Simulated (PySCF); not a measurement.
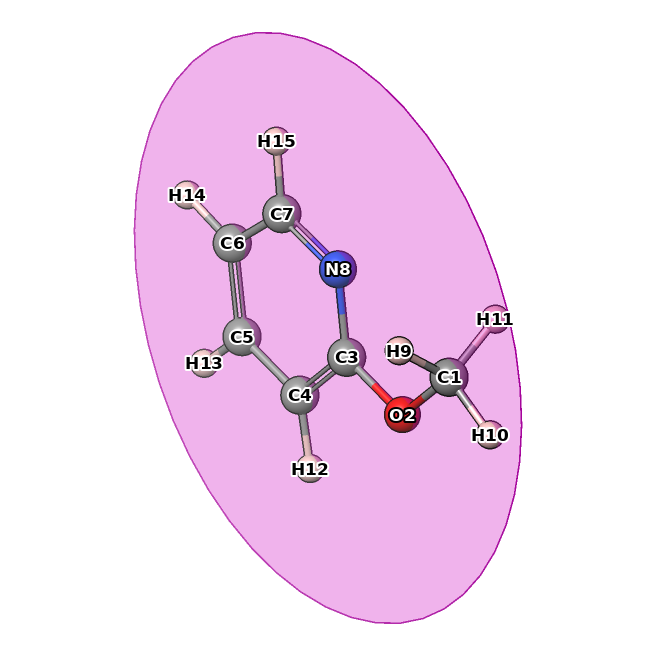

A disc through the centre of mass is drawn in. Depth is shown by fading: the farther an atom, the more it takes the colour of the background. The geometry was computed by an optimisation with PBE0-D3(BJ)/def2-SVP. No frequency run is at hand to confirm it as a minimum.

Is the plane of the disc a mirror plane of the structure?

Yes. The reflection leaves C1, O2, C3, C4, C5, C6, C7, N8, H10, H12, H13, H14, H15 in place and moves H9 ↔ H11. The point group is Cs.

Cost: the PBE0-D3(BJ)/def2-SVP geometry optimisation behind this (15 atoms in its input) needed 65 s of wall time on one thread (processor not recorded).
